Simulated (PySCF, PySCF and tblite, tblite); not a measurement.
# C4H4FNOS: telling isomers apart by computed NMR

Aim: see whether computed shieldings tell isomers of C4H4FNOS apart.

Programs: PySCF 2.14.0 with density-fitted response routines of our own, and tblite 0.8.0. All values are computed, except where a source is named. Atoms count from 0 throughout.

## 1. The starting structure

12 atoms, charge 0, multiplicity 1; geometry from: MMFF94s geometry. This is the first candidate.

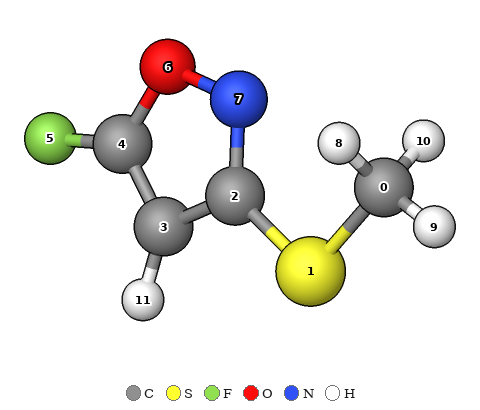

The starting geometry (carbon grey, sulfur yellow, fluorine green, oxygen red, nitrogen blue, hydrogen white), atoms numbered.

## 2. GFN2-xTB relaxation, isomer A, conformer 1

The job: settings as JSON, then the geometry in Å.

```
{"job": {"xc": "GFN2-xTB", "basis": "xTB", "kind": "relax"}, "charge": 0, "multiplicity": 1}
C      2.445200     0.222000    -0.307500
S      1.252100    -1.125400    -0.128000
C     -0.256300    -0.280000    -0.113000
C     -1.519300    -0.892800    -0.000400
C     -2.407300     0.139500    -0.033800
F     -3.743800     0.024200     0.037900
O     -1.732300     1.315700    -0.189400
N     -0.362400     1.054800    -0.229600
H      2.368200     0.920500     0.532500
H      3.446200    -0.185900    -0.318200
H      2.265700     0.757100    -1.247800
H     -1.754900    -1.950400     0.119300
```

The run is started by

```bash
OMP_NUM_THREADS=1 python ens_run.py task.json out
```

The driver reads the study from task.json and runs its stages one after another.

Standard output:

```text
step      E/eV     max force
  0    -694.17596    2.158
  1    -694.27280    1.051
  2    -694.31160    0.706
  3    -694.33780    0.545
  4    -694.34652    0.336
  5    -694.35694    0.287
  6    -694.36188    0.191
  7    -694.36416    0.155
  8    -694.36677    0.201
  9    -694.36924    0.162
 10    -694.37079    0.103
 11    -694.37136    0.064
 12    -694.37174    0.069
 13    -694.37246    0.118
 14    -694.37380    0.177
 15    -694.37597    0.204
 16    -694.37855    0.188
 17    -694.38081    0.148
 18    -694.38226    0.089
 19    -694.38297    0.078
 20    -694.38332    0.047
 21    -694.38347    0.027
 22    -694.38347    0.027
 23    -694.38353    0.025
 24    -694.38370    0.025
 25    -694.38374    0.026
 26    -694.38380    0.027
 27    -694.38384    0.013
 28    -694.38386    0.012
 29    -694.38387    0.008
 30    -694.38388    0.010
 31    -694.38389    0.008
 32    -694.38390    0.009
 33    -694.38391    0.005
 34    -694.38391    0.003
```

Relaxing gained 0.208 eV and moved the atoms by 0.10 Å on average (rms).

## 3. Shieldings, isomer A, conformer 1: PBE0/pcSseg-1

The job: settings as JSON, then the geometry in Å.

```
{"job": {"xc": "PBE0", "basis": "pcSseg-1", "kind": "nmr", "pop": true}, "charge": 0, "multiplicity": 1}
C      2.392978     0.264409    -0.308174
S      1.287617    -1.160082    -0.119424
C     -0.232468    -0.340315    -0.113154
C     -1.516275    -0.946622     0.010845
C     -2.339509     0.130239    -0.043804
F     -3.650987     0.222236     0.018611
O     -1.663167     1.269238    -0.184066
N     -0.334612     0.962611    -0.226812
H      2.251143     0.934333     0.532901
H      3.404510    -0.127654    -0.325994
H      2.156439     0.772223    -1.236867
H     -1.754471    -1.981302     0.117839
```

Standard output:

```text
coarse grid: 11688 points
cycle   1  E = -782.0255064211  dE =  1.570e+00  |g| = 6.187e-01  |ddm| = 3.500e+00
cycle   2  E = -781.9615279787  dE =  6.398e-02  |g| = 8.677e-01  |ddm| = 8.793e-01
cycle   3  E = -782.0962926670  dE = -1.348e-01  |g| = 1.105e-01  |ddm| = 5.447e-01
cycle   4  E = -782.0976189936  dE = -1.326e-03  |g| = 7.565e-02  |ddm| = 1.351e-01
cycle   5  E = -782.0988977949  dE = -1.279e-03  |g| = 1.018e-02  |ddm| = 6.969e-02
cycle   6  E = -782.0989140976  dE = -1.630e-05  |g| = 5.640e-03  |ddm| = 1.158e-02
cycle   7  E = -782.0989214161  dE = -7.319e-06  |g| = 1.250e-03  |ddm| = 5.171e-03
final grid: 111872 points
cycle   8  E = -782.1633327622  dE = -2.863e-05  |g| = 9.842e-03  |ddm| = 3.022e-02
cycle   9  E = -782.1633102758  dE =  2.249e-05  |g| = 1.478e-02  |ddm| = 1.596e-02
cycle  10  E = -782.1633515840  dE = -4.131e-05  |g| = 1.820e-03  |ddm| = 9.913e-03
cycle  11  E = -782.1633522478  dE = -6.638e-07  |g| = 3.155e-04  |ddm| = 1.542e-03
cycle  12  E = -782.1633522673  dE = -1.943e-08  |g| = 1.602e-04  |ddm| = 4.219e-04
cycle  13  E = -782.1633522723  dE = -5.079e-09  |g| = 5.359e-05  |ddm| = 1.508e-04
cycle  14  E = -782.1633522729  dE = -5.766e-10  |g| = 2.010e-05  |ddm| = 5.405e-05
converged SCF energy = -782.1633522729

GIAO shielding tensors (ppm)
atom      isotropic    diamagn.    paramagn.     s11        s22        s33       span
  0 C      169.241     250.412     -81.171    162.313    162.956    182.452     20.139
  1 S      521.201    1056.209    -535.007    333.005    467.708    762.891    429.886
  2 C       18.031     258.599    -240.569    -68.544      4.288    118.348    186.891
  3 C      100.754     255.758    -155.004     51.957     91.979    158.326    106.369
  4 C        3.032     254.173    -251.141    -67.915     28.945     48.066    115.981
  5 F      278.648     466.987    -188.340    175.309    290.343    370.291    194.982
  6 O      -31.740     397.615    -429.355   -128.538    -97.806    131.124    259.662
  7 N     -100.551     322.588    -423.138   -286.513    -66.439     51.300    337.813
  8 H       28.877      30.138      -1.261     23.742     26.708     36.181     12.440
  9 H       29.631      27.971       1.660     24.673     26.744     37.476     12.803
 10 H       28.874      29.852      -0.979     23.736     26.705     36.181     12.445
 11 H       26.180      30.528      -4.349     22.758     27.574     28.207      5.449
```

Wall time 17 s (1 thread of Intel Xeon 6975P-C, shared host).

In short: HOMO -6.94 eV, LUMO -0.37 eV; dipole 1.65 D.

Orbitals, density, ELF and potential are computed afterwards from the orbital file.

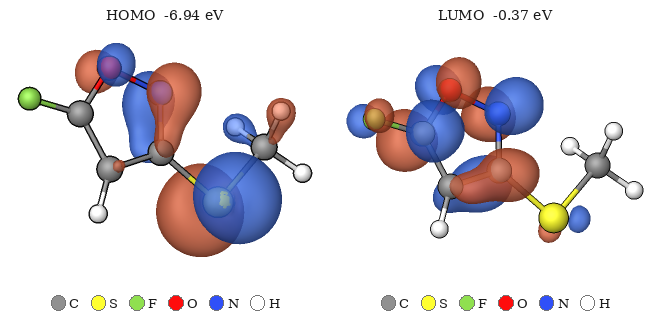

Frontier orbitals at PBE0/pcSseg-1; each surface holds 70 % of the orbital's density, blue and red mark the sign.

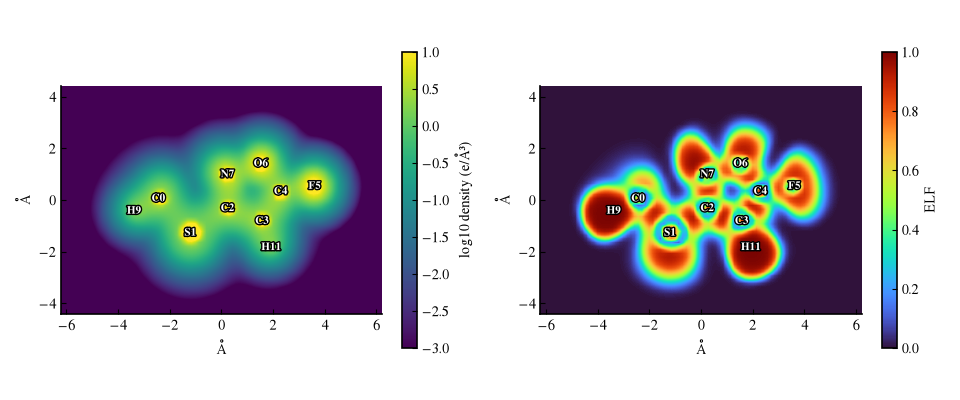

Density (left) and ELF (right) in a plane through or near 10 of the atoms.

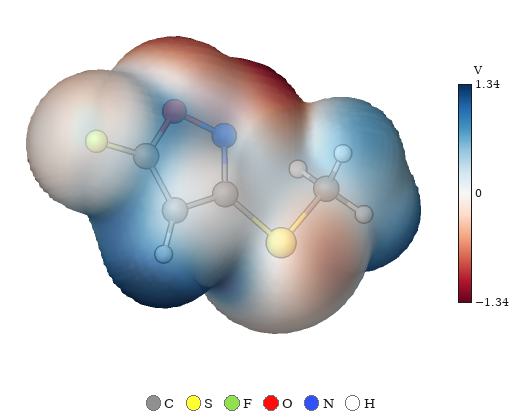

Electrostatic potential on the surface of density 0.002 e/bohr³; red is low, blue high. It runs from -1.33 V near N7 to 1.34 V near H11.

## 4. Boltzmann average, isomer A: properties at PBE0/pcSseg-1

The job: settings as JSON, then the geometry in Å.

```
{"job": {"study": "conf", "smiles": "CSc1cc(F)on1", "search": {"seed": 3575, "n_embed": 60, "ff_keep": 14, "window": 2.5, "nmax": 4, "temps": [250, 298.15, 350], "t_ref": 298.15, "order": 0.001}, "level": {"nmr": {"xc": "PBE0", "basis": "pcSseg-1"}}, "kind": "conf"}, "charge": 0, "multiplicity": 1}
C      2.392978     0.264409    -0.308174
S      1.287617    -1.160082    -0.119424
C     -0.232468    -0.340315    -0.113154
C     -1.516275    -0.946622     0.010845
C     -2.339509     0.130239    -0.043804
F     -3.650987     0.222236     0.018611
O     -1.663167     1.269238    -0.184066
N     -0.334612     0.962611    -0.226812
H      2.251143     0.934333     0.532901
H      3.404510    -0.127654    -0.325994
H      2.156439     0.772223    -1.236867
H     -1.754471    -1.981302     0.117839
```

Standard output:

```text
conformer  sym    E(xTB)   E(DFT)   G(298.15 K)  weight  dipole/D
    1     Cs      0.000    0.000    0.000   1.0000    1.649

mean shielding (ppm) by class
class atoms           250 K   298.15 K      350 K
  0 C  0             169.24     169.24     169.24
  1 S  1            521.201    521.201    521.201
  2 C  2              18.03      18.03      18.03
  3 C  3            100.754    100.754    100.754
  4 C  4              3.032      3.032      3.032
  5 F  5            278.648    278.648    278.648
  6 O  6             -31.74     -31.74     -31.74
  7 N  7           -100.551   -100.551   -100.551
  8 H  8,9,10        29.127     29.127     29.127
  9 H  11             26.18      26.18      26.18
```

The search (ETKDG and KDG, MMFF94s, GFN2-xTB) embedded 60 structures, kept 2 distinct ones after the force field and 2 after xTB; 1 was carried on (window 2.5 kcal/mol at the search's own energies). Energies: PBE0/pcSseg-1 with D3(BJ).

The conformers at 298 K:

```
no.  group  mirror pair  ΔE xTB  ΔE DFT    ΔG  weight (%)  μ (D)  C0–S1–C2–N7 (°)     A, B, C (GHz)
  1     Cs           no    0.00    0.00  0.00       100.0   1.65                0  5.73, 0.98, 0.84
```

Energies in kcal/mol. ΔG holds xTB vibrations and rotation, symmetry numbers and mirror pairs.

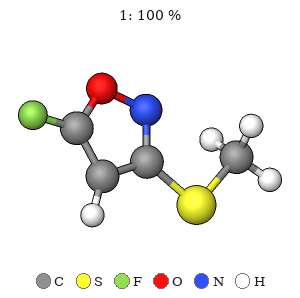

The one conformer.

Shifts against references run at the same level (1H TMS 31.72, 15N NH3 267.7, 19F CFCl3 170.9, 33S CS2 504, 13C TMS 186.9, 17O H2O 336.1 ppm of shielding), by class of atoms, at 298 K:

```
      atoms                              environment  average
         C4         aromatic carbon bearing fluorine    183.9
         C2           aromatic carbon bearing sulfur    168.9
         C3                              aromatic CH     86.2
         C0                methyl carbon bonded to S     17.7
        H11               hydrogen on an aromatic CH     5.54
H8, H9, H10  hydrogen on a methyl carbon bonded to S     2.59
         S1                           sulfide sulfur      -17
         F5                            aryl fluorine   -107.7
         O6                     aromatic ring oxygen    367.8
         N7       pyridine-type nitrogen of an azole    368.3
```

## 5. GFN2-xTB relaxation, isomer B, conformer 1

The job: settings as JSON, then the geometry in Å.

```
{"job": {"xc": "GFN2-xTB", "basis": "xTB", "kind": "relax"}, "charge": 0, "multiplicity": 1}
C      2.442200     0.018200    -0.088300
S      1.175000    -1.236100     0.222800
C     -0.273200    -0.325000     0.000100
C     -1.582900    -0.750900     0.098000
C     -2.349700     0.374500    -0.175900
F     -3.692500     0.386500    -0.190300
N     -1.605400     1.450800    -0.459200
O     -0.289100     1.009000    -0.336800
H      3.431700    -0.425000     0.027700
H      2.337000     0.404700    -1.102400
H      2.336200     0.844900     0.621700
H     -1.928100    -1.752200     0.360200
```

Standard output:

```text
step      E/eV     max force
  0    -694.26088    1.845
  1    -694.34930    0.991
  2    -694.36858    0.427
  3    -694.37903    0.283
  4    -694.38448    0.228
  5    -694.39014    0.194
  6    -694.39358    0.206
  7    -694.39649    0.148
  8    -694.39842    0.122
  9    -694.40023    0.126
 10    -694.40161    0.088
 11    -694.40249    0.080
 12    -694.40311    0.102
 13    -694.40387    0.119
 14    -694.40505    0.151
 15    -694.40663    0.190
 16    -694.40835    0.161
 17    -694.40993    0.129
 18    -694.41120    0.137
 19    -694.41198    0.093
 20    -694.41240    0.054
 21    -694.41269    0.052
 22    -694.41298    0.067
 23    -694.41336    0.069
 24    -694.41378    0.059
 25    -694.41411    0.038
 26    -694.41411    0.038
 27    -694.41422    0.031
 28    -694.41439    0.017
 29    -694.41442    0.015
 30    -694.41447    0.015
 31    -694.41448    0.015
 32    -694.41450    0.011
 33    -694.41451    0.012
 34    -694.41453    0.012
 35    -694.41454    0.010
 36    -694.41454    0.006
 37    -694.41455    0.004
 38    -694.41455    0.004
 39    -694.41455    0.003
```

Relaxing gained 0.154 eV and moved the atoms by 0.09 Å on average (rms).

GFN2-xTB relaxation, isomer B, conformer 2:

The job: settings as JSON, then the geometry in Å.

```
{"job": {"xc": "GFN2-xTB", "basis": "xTB", "kind": "relax"}, "charge": 0, "multiplicity": 1}
C      2.260300     0.160600     0.210000
S      1.300400    -1.332100    -0.121300
C     -0.337200    -0.803900     0.061200
C     -0.870300     0.447400     0.340500
C     -2.256800     0.237900     0.354000
F     -3.150700     1.209500     0.586400
N     -2.596000    -1.014300     0.073900
O     -1.382300    -1.671500    -0.101100
H      2.015100     0.935700    -0.520100
H      2.049400     0.536300     1.223500
H      3.315900    -0.063500     0.130600
H     -0.346800     1.357300     0.539100
```

Standard output:

```text
step      E/eV     max force
  0    -694.20879    1.725
  1    -694.28245    0.593
  2    -694.29730    0.387
  3    -694.30897    0.272
  4    -694.31823    0.294
  5    -694.32792    0.263
  6    -694.33432    0.247
  7    -694.33841    0.148
  8    -694.34034    0.099
  9    -694.34140    0.079
 10    -694.34210    0.078
 11    -694.34258    0.064
 12    -694.34298    0.083
 13    -694.34336    0.069
 14    -694.34368    0.052
 15    -694.34387    0.041
 16    -694.34397    0.024
 17    -694.34397    0.024
 18    -694.34401    0.017
 19    -694.34406    0.010
 20    -694.34406    0.008
 21    -694.34407    0.006
 22    -694.34407    0.005
 23    -694.34408    0.004
 24    -694.34408    0.004
 25    -694.34408    0.004
```

The energy fell by 0.135 eV, and the atoms moved 0.06 Å (root mean square).

## 6. Shieldings, isomer B, conformer 1: PBE0/pcSseg-1

The job: settings as JSON, then the geometry in Å.

```
{"job": {"xc": "PBE0", "basis": "pcSseg-1", "kind": "nmr", "pop": false}, "charge": 0, "multiplicity": 1}
C      2.390293     0.073255    -0.101135
S      1.199607    -1.257292     0.234262
C     -0.279454    -0.390352     0.013032
C     -1.585139    -0.801377     0.115854
C     -2.290696     0.383094    -0.184419
F     -3.601708     0.515186    -0.218935
N     -1.499100     1.389326    -0.438921
O     -0.236418     0.911442    -0.316682
H      3.374833    -0.368053     0.012101
H      2.249739     0.436168    -1.114148
H      2.247496     0.874861     0.616303
H     -1.968256    -1.766944     0.360176
```

Standard output:

```text
coarse grid: 11688 points
cycle   1  E = -782.0332140918  dE =  1.557e+00  |g| = 5.870e-01  |ddm| = 3.472e+00
cycle   2  E = -781.9799855885  dE =  5.323e-02  |g| = 8.093e-01  |ddm| = 8.408e-01
cycle   3  E = -782.0940038245  dE = -1.140e-01  |g| = 1.319e-01  |ddm| = 5.420e-01
cycle   4  E = -782.0965760182  dE = -2.572e-03  |g| = 7.136e-02  |ddm| = 1.413e-01
cycle   5  E = -782.0976705178  dE = -1.094e-03  |g| = 1.073e-02  |ddm| = 6.325e-02
cycle   6  E = -782.0976876302  dE = -1.711e-05  |g| = 5.404e-03  |ddm| = 1.318e-02
cycle   7  E = -782.0976940425  dE = -6.412e-06  |g| = 6.632e-04  |ddm| = 4.751e-03
final grid: 111872 points
cycle   8  E = -782.1622034845  dE = -2.064e-05  |g| = 1.200e-02  |ddm| = 2.692e-02
cycle   9  E = -782.1621634998  dE =  3.998e-05  |g| = 1.910e-02  |ddm| = 1.935e-02
cycle  10  E = -782.1622304545  dE = -6.695e-05  |g| = 2.176e-03  |ddm| = 1.191e-02
cycle  11  E = -782.1622314732  dE = -1.019e-06  |g| = 2.788e-04  |ddm| = 1.939e-03
cycle  12  E = -782.1622314843  dE = -1.110e-08  |g| = 1.804e-04  |ddm| = 3.830e-04
cycle  13  E = -782.1622314906  dE = -6.296e-09  |g| = 4.210e-05  |ddm| = 1.633e-04
cycle  14  E = -782.1622314910  dE = -3.456e-10  |g| = 1.953e-05  |ddm| = 5.055e-05
converged SCF energy = -782.1622314910

GIAO shielding tensors (ppm)
atom      isotropic    diamagn.    paramagn.     s11        s22        s33       span
  0 C      169.701     250.359     -80.657    160.859    163.945    184.300     23.441
  1 S      491.985    1055.999    -564.014    275.315    454.127    746.515    471.200
  2 C        9.472     260.217    -250.746    -62.333     -0.501     91.250    153.583
  3 C       92.625     256.545    -163.921     23.722     99.411    154.741    131.018
  4 C        2.715     255.417    -252.702    -84.597     34.431     58.310    142.907
  5 F      311.939     467.592    -155.654    220.101    312.009    403.706    183.606
  6 N     -111.725     320.531    -432.256   -303.234   -103.268     71.327    374.562
  7 O       -8.569     399.304    -407.873   -124.073    -66.903    165.270    289.343
  8 H       29.524      27.905       1.619     24.550     26.572     37.450     12.900
  9 H       28.763      29.953      -1.191     23.746     26.702     35.840     12.094
 10 H       28.764      30.117      -1.353     23.747     26.705     35.839     12.092
 11 H       25.826      31.278      -5.452     22.829     25.922     28.727      5.897
```

It took 12 s on 1 thread of Intel Xeon 6975P-C, shared host.

This run: HOMO -6.83 eV, LUMO -0.52 eV; dipole 3.20 D.

## 7. Shieldings, isomer B, conformer 2: PBE0/pcSseg-1

The job: settings as JSON, then the geometry in Å.

```
{"job": {"xc": "PBE0", "basis": "pcSseg-1", "kind": "nmr", "pop": false}, "charge": 0, "multiplicity": 1}
C      2.223596     0.160866     0.211008
S      1.281741    -1.360299    -0.118626
C     -0.328025    -0.753188     0.066237
C     -0.839908     0.486982     0.358366
C     -2.230617     0.238985     0.345671
F     -3.171042     1.134700     0.573812
N     -2.517575    -1.004089     0.077897
O     -1.330251    -1.630721    -0.098266
H      1.972890     0.914278    -0.528579
H      2.013045     0.509762     1.216674
H      3.270530    -0.110267     0.124218
H     -0.343184     1.412305     0.548371
```

Standard output:

```text
coarse grid: 11688 points
cycle   1  E = -782.0299602496  dE =  1.559e+00  |g| = 5.925e-01  |ddm| = 3.455e+00
cycle   2  E = -781.9736049513  dE =  5.636e-02  |g| = 8.271e-01  |ddm| = 8.780e-01
cycle   3  E = -782.0923167285  dE = -1.187e-01  |g| = 1.385e-01  |ddm| = 5.530e-01
cycle   4  E = -782.0951777345  dE = -2.861e-03  |g| = 7.102e-02  |ddm| = 1.357e-01
cycle   5  E = -782.0962466130  dE = -1.069e-03  |g| = 1.121e-02  |ddm| = 6.739e-02
cycle   6  E = -782.0962682770  dE = -2.166e-05  |g| = 5.250e-03  |ddm| = 1.439e-02
cycle   7  E = -782.0962743804  dE = -6.103e-06  |g| = 8.898e-04  |ddm| = 4.757e-03
final grid: 111872 points
cycle   8  E = -782.1606527124  dE = -2.109e-05  |g| = 1.220e-02  |ddm| = 3.218e-02
cycle   9  E = -782.1606072254  dE =  4.549e-05  |g| = 1.976e-02  |ddm| = 2.076e-02
cycle  10  E = -782.1606808448  dE = -7.362e-05  |g| = 2.294e-03  |ddm| = 1.361e-02
cycle  11  E = -782.1606819661  dE = -1.121e-06  |g| = 3.612e-04  |ddm| = 1.918e-03
cycle  12  E = -782.1606819895  dE = -2.338e-08  |g| = 1.689e-04  |ddm| = 4.394e-04
cycle  13  E = -782.1606819946  dE = -5.130e-09  |g| = 5.381e-05  |ddm| = 1.698e-04
cycle  14  E = -782.1606819953  dE = -6.614e-10  |g| = 2.038e-05  |ddm| = 7.180e-05
converged SCF energy = -782.1606819953

GIAO shielding tensors (ppm)
atom      isotropic    diamagn.    paramagn.     s11        s22        s33       span
  0 C      166.797     252.290     -85.493    150.881    163.365    186.143     35.262
  1 S      486.884    1055.544    -568.659    285.489    462.376    712.788    427.299
  2 C        4.731     258.242    -253.512    -59.757     -7.071     81.020    140.777
  3 C       93.140     255.330    -162.190     25.763     94.855    158.801    133.038
  4 C        3.568     251.863    -248.295    -85.303     35.638     60.369    145.672
  5 F      313.400     468.341    -154.941    219.484    312.439    408.277    188.793
  6 N     -112.207     318.992    -431.199   -306.324    -95.867     65.570    371.893
  7 O      -10.547     398.369    -408.916   -137.917    -55.204    161.480    299.397
  8 H       29.191      31.176      -1.985     24.683     26.904     35.985     11.302
  9 H       29.200      30.670      -1.471     24.700     26.915     35.984     11.284
 10 H       29.311      28.238       1.073     24.166     26.331     37.435     13.269
 11 H       26.142      33.059      -6.917     22.702     25.861     29.863      7.161
```

Wall time 12 s (1 thread of Intel Xeon 6975P-C, shared host).

In short: HOMO -6.94 eV, LUMO -0.54 eV; dipole 5.09 D.

[end of part 1 of 4]
